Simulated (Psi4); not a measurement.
# Single-point calculation of CH$_{3}$AlCl$_{2}$O

- system: CH$_{3}$AlCl$_{2}$O, SMILES C[O][Al]([Cl])[Cl]
- method: wB97M-V/def2-TZVPP, RKS (Psi4 1.11)

The geometry was optimised with PBE0/def2-TZVP.

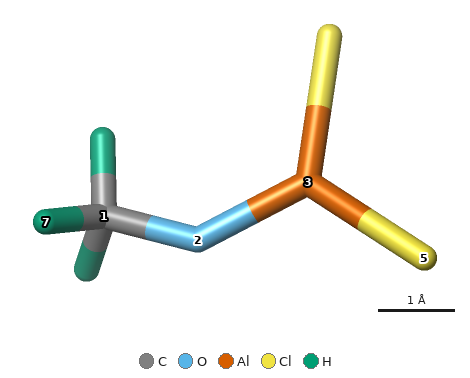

The input geometry (stick view, seen at a tilt; atoms are numbered from 1 in the order of the input). Sticks mark near contacts. Bond lengths as drawn: Al–Cl 2.07 to 2.08 Å, Al–O 1.66 Å, C–H 1.09 to 1.10 Å and C–O 1.40 Å.

## Input file (job.py)
```python
import psi4

psi4.set_memory('4400 MB')
psi4.set_num_threads(2)
psi4.core.set_output_file('psi4.out', False)

molecule = psi4.geometry("""
C     -0.568323     0.967614    -0.576609
O     -0.488966    -0.292236     0.032287
Al     0.717112    -1.256275     0.651963
Cl     2.701287    -0.630332     0.620806
Cl     0.226864    -3.101051     1.456063
H      0.411385     1.449028    -0.666323
H     -1.221374     1.619476     0.010280
H     -0.996783     0.866645    -1.577670
units angstrom
symmetry c1
""")

psi4.set_options({
    'basis': 'def2-TZVPP',
    'reference': 'rks',
    'scf_type': 'df',
    'dft_radial_points': 99,
    'dft_spherical_points': 590,
    'dft_vv10_postscf': True,
})

e, wfn = psi4.energy("wb97m-v", molecule=molecule, return_wfn=True)
print(f'wb97m-v energy: {e:.10f} Eh')
for k, v in sorted(psi4.core.scalar_variables().items()):
    print(f'{k:45s} {v:18.10f}')
```

Hardware: 2 threads of Intel Xeon @ 2.50GHz (Skylake/Cascade Lake), 12 GiB of memory available, shared host.

Launched with:
```bash
python job.py
```

## Output
```
=> Loading Basis Set <=

    Name: DEF2-TZVPP
    Role: ORBITAL
    Keyword: BASIS

         ---------------------------------------------------------
                                   SCF
                              RKS Reference
                        2 Threads,   4196 MiB Core
         ---------------------------------------------------------

  ==> Geometry <==

    Molecular point group: c1
    Full point group: C1

    Geometry (in Angstrom), charge = 0, multiplicity = 1:

       Center              X                  Y                   Z               Mass
    ------------   -----------------  -----------------  -----------------  -----------------
         C           -1.391232628434     2.167225018384    -1.214127582578    12.000000000000
         O           -1.311875628434     0.907375018384    -0.605231582578    15.994914619570
         AL          -0.105797628434    -0.056663981616     0.014444417422    26.981538530000
         CL           1.878377371566     0.569279018384    -0.016712582578    34.968852682000
         CL          -0.596045628434    -1.901439981616     0.818544417422    34.968852682000
         H           -0.411524628434     2.648639018384    -1.303841582578     1.007825032230
         H           -2.044283628434     2.819087018384    -0.627238582578     1.007825032230
         H           -1.819692628434     2.066256018384    -2.215188582578     1.007825032230

  Running in c1 symmetry.

  Rotational constants: A =      0.08471  B =      0.06064  C =      0.03558 [cm^-1]
  Rotational constants: A =   2539.60227  B =   1818.08729  C =   1066.63119 [MHz]
  Nuclear repulsion =  324.899781585053063

  Charge       = 0
  Multiplicity = 1
  Electrons    = 64
  Nalpha       = 32
  Nbeta        = 32

  ==> Algorithm <==

  SCF Algorithm Type is DF.
  DIIS enabled.
  MOM disabled.
  Fractional occupation disabled.
  Guess Type is SAD.
  Energy threshold   = 1.00e-06
  Density threshold  = 1.00e-06
  Integral threshold = 1.00e-12

  ==> Primary Basis <==

  Basis Set: DEF2-TZVPP
    Blend: DEF2-TZVPP
    Number of shells: 82
    Number of basis functions: 230
    Number of Cartesian functions: 261
    Spherical Harmonics?: true
    Max angular momentum: 3

  ==> DFT Potential <==

   => LibXC <=

    Version 7.1.2

   => Composite Functional: WB97M-V <=

    wB97M-V Hyb-GGA Exchange-Correlation Functional

    Deriv               =              1
    GGA                 =           TRUE
    Meta                =           TRUE

    Exchange Hybrid     =           TRUE
    MP2 Hybrid          =          FALSE

   => Exchange-Correlation Functionals <=

    1.0000   wB97M-V exchange-correlation functional

   => Exact (HF) Exchange <=

    0.8500            HF,LR [omega = 0.3000]
    0.1500               HF

   => LibXC Density Thresholds  <==

    XC_HYB_MGGA_XC_WB97M_V:  1.00E-13

   => VV10 Non-Local Parameters <=

    VV10 B              =     6.0000E+00
    VV10 C              =     1.0000E-02

   => Molecular Quadrature <=

    Radial Scheme          =       TREUTLER
    Pruning Scheme         =           NONE
    Nuclear Scheme         =       TREUTLER

    Blocking Scheme        =         OCTREE
    BS radius alpha        =              1
    Pruning alpha          =              1
    Radial Points          =             99
    Spherical Points       =            590
    Total Points           =         441291
    Total Blocks           =           3188
    Max Points             =            256
    Max Functions          =            200
    Weights Tolerance      =       1.00E-15

   => Loading Basis Set <=

    Name: (DEF2-TZVPP AUX)
    Role: JKFIT
    Keyword: DF_BASIS_SCF

  ==> Integral Setup <==

  DFHelper Memory: AOs need 0.625 GiB; user supplied 0.625 GiB.
  SCF_SUBTYPE=INCORE selected. In-core MEM_DF algorithm will be used.
  Using in-core AOs.

  ==> MemDFJK: Density-Fitted J/K Matrices <==

    J tasked:                   Yes
    K tasked:                   Yes
    wK tasked:                  Yes
    Omega:                3.000E-01
    Memory [MiB]:               639
    Algorithm:                 Core
    Schwarz Cutoff:           1E-12
    Mask sparsity (%):      12.4386
    Fitting Condition:        1E-10

   => Auxiliary Basis Set <=

  Basis Set: (DEF2-TZVPP AUX)
    Blend: DEF2-UNIVERSAL-JKFIT
    Number of shells: 182
    Number of basis functions: 590
    Number of Cartesian functions: 707
    Spherical Harmonics?: true
    Max angular momentum: 4

  Cached 50.0% of DFT collocation blocks in 2.265 [GiB].

  Minimum eigenvalue in the overlap matrix is 5.2323386952E-04.
  Reciprocal condition number of the overlap matrix is 6.9646795578E-05.
    Using symmetric orthogonalization.

  ==> Pre-Iterations <==

  SCF Guess: Superposition of Atomic Densities via on-the-fly atomic UHF (no occupation information).

   -------------------------
    Irrep   Nso     Nmo
   -------------------------
     A        230     230
   -------------------------
    Total     230     230
   -------------------------

  VV10: post-SCF option active

  ==> Iterations <==

                           Total Energy        Delta E     RMS |[F,P]|

   @DF-RKS iter SAD: -1277.61777929702362   -1.27762e+03   0.00000e+00
   @DF-RKS iter   1: -1278.20283183955416   -5.85053e-01   3.22928e-03 ADIIS/DIIS
   @DF-RKS iter   2: -1278.19253517241305    1.02967e-02   3.37003e-03 ADIIS/DIIS
   @DF-RKS iter   3: -1278.39726358344751   -2.04728e-01   5.32199e-04 ADIIS/DIIS
   @DF-RKS iter   4: -1278.40202052175323   -4.75694e-03   8.68797e-05 DIIS
   @DF-RKS iter   5: -1278.40221148392243   -1.90962e-04   2.95949e-05 DIIS
   @DF-RKS iter   6: -1278.40223453874796   -2.30548e-05   6.92643e-06 DIIS
   @DF-RKS iter   7: -1278.40223614757133   -1.60882e-06   1.36265e-06 DIIS
   @DF-RKS iter   8: -1278.40223624023679   -9.26655e-08   3.40017e-07 DIIS
  Energy and wave function converged.

  ==> Computing Non-Self-Consistent VV10 Energy Correction <==

  ==> Post-Iterations <==

   Electrons on quadrature grid:
      Ntotal   =   63.9999988534 ; deviation = -1.147e-06

    Orbital Energies [Eh]
    ---------------------

    Doubly Occupied:

       1A   -101.869798     2A   -101.868964     3A    -56.361107
       4A    -19.338053     5A    -10.399813     6A     -9.644006
       7A     -9.643200     8A     -7.345066     9A     -7.344363
      10A     -7.342309    11A     -7.341764    12A     -7.341471
      13A     -7.340876    14A     -4.343475    15A     -2.860450
      16A     -2.856064    17A     -2.854308    18A     -1.140435
      19A     -0.949703    20A     -0.938318    21A     -0.808696
      22A     -0.608366    23A     -0.567473    24A     -0.565490
      25A     -0.528396    26A     -0.483942    27A     -0.456841
      28A     -0.449859    29A     -0.437247    30A     -0.429950
      31A     -0.414201    32A     -0.409320

    Virtual:

      33A      0.030632    34A      0.044797    35A      0.100691
      36A      0.124183    37A      0.146805    38A      0.174795
      39A      0.177536    40A      0.189059    41A      0.202654
      42A      0.206922    43A      0.236085    44A      0.239798
      45A      0.249830    46A      0.265569    47A      0.274488
      48A      0.283255    49A      0.323983    50A      0.332224
      51A      0.375683    52A      0.403405    53A      0.426842
      54A      0.433806    55A      0.445178    56A      0.462788
      57A      0.463974    58A      0.490451    59A      0.507014
      60A      0.514244    61A      0.515337    62A      0.526666
      63A      0.530749    64A      0.560758    65A      0.583737
      66A      0.598794    67A      0.606755    68A      0.629816
      69A      0.636182    70A      0.655065    71A      0.662963
      72A      0.673294    73A      0.725808    74A      0.759378
      75A      0.767911    76A      0.792864    77A      0.796114
      78A      0.818141    79A      0.848902    80A      0.860248
      81A      0.899634    82A      0.937106    83A      0.939389
      84A      0.953448    85A      0.962374    86A      0.983379
      87A      0.993745    88A      1.044303    89A      1.057845
      90A      1.070153    91A      1.077594    92A      1.099754
      93A      1.131081    94A      1.182712    95A      1.184446
      96A      1.226552    97A      1.248100    98A      1.284213
      99A      1.349783   100A      1.384956   101A      1.411459
     102A      1.462420   103A      1.488817   104A      1.520706
     105A      1.597423   106A      1.792217   107A      1.811973
     108A      1.827410   109A      1.852384   110A      1.857355
     111A      1.865430   112A      1.886574   113A      1.939487
     114A      1.951787   115A      1.962790   116A      1.979327
     117A      1.991497   118A      2.004273   119A      2.046346
     120A      2.075686   121A      2.100000   122A      2.145805
     123A      2.167279   124A      2.167574   125A      2.170484
     126A      2.180484   127A      2.186660   128A      2.206395
     129A      2.242253   130A      2.243384   131A      2.287904
     132A      2.307234   133A      2.325004   134A      2.331102
     135A      2.334911   136A      2.352921   137A      2.356638
     138A      2.361731   139A      2.373509   140A      2.441518
     141A      2.477220   142A      2.525384   143A      2.548659
     144A      2.567629   145A      2.614695   146A      2.676524
     147A      2.758471   148A      2.798850   149A      2.844518
     150A      2.870550   151A      2.887731   152A      2.940533
     153A      2.948869   154A      2.997164   155A      3.012510
     156A      3.055593   157A      3.161535   158A      3.170465
     159A      3.265052   160A      3.325733   161A      3.336567
     162A      3.359062   163A      3.378841   164A      3.385271
     165A      3.428757   166A      3.480061   167A      3.569170
     168A      3.653433   169A      3.656409   170A      3.716564
     171A      3.783352   172A      3.808019   173A      3.866947
     174A      3.909164   175A      3.983084   176A      4.061766
     177A      4.070279   178A      4.141693   179A      4.245281
     180A      4.261944   181A      4.303475   182A      4.521224
     183A      4.530686   184A      4.598890   185A      4.847705
     186A      4.959587   187A      4.987920   188A      4.997277
     189A      5.018090   190A      5.145916   191A      5.301687
     192A      5.302141   193A      5.350593   194A      5.360056
     195A      5.518866   196A      5.528641   197A      5.703763
     198A      5.718208   199A      6.026215   200A      6.100496
     201A      6.292297   202A      6.627251   203A      6.754374
     204A      7.040645   205A      7.133282   206A      7.289931
     207A      8.162658   208A      8.175322   209A      8.180493
     210A      8.186906   211A      8.254970   212A      8.265720
     213A      8.280820   214A      8.300620   215A      8.328751
     216A      8.333508   217A      8.380976   218A      9.328026
     219A      9.655675   220A      9.870422   221A     10.898535
     222A     10.912565   223A     10.919641   224A     10.998730
     225A     11.259375   226A     11.339353   227A     23.829065
     228A     24.966612   229A     25.200182   230A     44.369177

    Final Occupation by Irrep:
              A
    DOCC [    32 ]
    NA   [    32 ]
    NB   [    32 ]

  @DF-RKS Final Energy: -1278.13939663791075

   => Energetics <=

    Nuclear Repulsion Energy =            324.8997815850530628
    One-Electron Energy =               -2412.7712409539944929
    Two-Electron Energy =                 878.2335440082443938
    DFT Exchange-Correlation Energy =     -68.7643609831237939
    Empirical Dispersion Energy =           0.0000000000000000
    VV10 Nonlocal Energy =                  0.2628797059103523
    Total Energy =                      -1278.1393966379107496

Computation Completed

Properties will be evaluated at   0.000000,   0.000000,   0.000000 [a0]

Properties computed using the SCF density matrix

 Multipole Moments:

 ------------------------------------------------------------------------------------
     Multipole            Electronic (a.u.)      Nuclear  (a.u.)        Total (a.u.)
 ------------------------------------------------------------------------------------

 L = 1.  Multiply by 2.5417464519 to convert [e a0] to [Debye]
 Dipole X            :          4.9012765           -5.0902253           -0.1889488
 Dipole Y            :         -7.7513541            8.3392937            0.5879396
 Dipole Z            :          4.3364773           -4.6373280           -0.3008507
 Magnitude           :                                                    0.6869394

 ------------------------------------------------------------------------------------

	total time  =         77 seconds =       1.28 minutes
```

## Standard output
```
wb97m-v energy: -1278.1393966379 Eh
CURRENT ENERGY                                  -1278.1393966379
CURRENT REFERENCE ENERGY                        -1278.1393966379
DD SOLVATION ENERGY                                 0.0000000000
DFT FUNCTIONAL TOTAL ENERGY                     -1278.1393966379
DFT TOTAL ENERGY                                -1278.1393966379
DFT VV10 ENERGY                                     0.2628797059
DFT XC ENERGY                                     -68.7643609831
GRID ELECTRONS ALPHA                               31.9999994267
GRID ELECTRONS BETA                                31.9999994267
GRID ELECTRONS TOTAL                               63.9999988534
NUCLEAR REPULSION ENERGY                          324.8997815851
ONE-ELECTRON ENERGY                             -2412.7712409540
PCM POLARIZATION ENERGY                             0.0000000000
PE ENERGY                                           0.0000000000
SCF ITERATION ENERGY                            -1278.4022362402
SCF ITERATIONS                                      8.0000000000
SCF TOTAL ENERGY                                -1278.1393966379
TWO-ELECTRON ENERGY                               878.2335440082
XC GRID RADIAL POINTS                              99.0000000000
XC GRID SPHERICAL POINTS                          590.0000000000
XC GRID TOTAL POINTS                           441291.0000000000
```

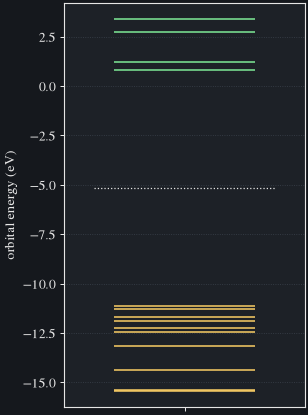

Orbital energies near the frontier; the dotted line parts filled from empty levels, and levels within 0.02 eV of each other stand side by side. Highest filled −11.14 eV, lowest empty 0.83 eV, 11.97 eV apart.

## Key numbers

```json
{"quantity": "outcome", "value": "converged"}
{"quantity": "total energy", "value": "−1278.139397 hartree"}
{"quantity": "basis functions", "value": "230"}
{"quantity": "HOMO", "value": "−11.14 eV"}
{"quantity": "LUMO", "value": "0.83 eV"}
{"quantity": "dipole moment", "value": "1.75 D"}
{"quantity": "wall time", "value": "80 s (CPU time 4.6 min)"}
{"quantity": "peak memory", "value": "3.2 GiB"}
```
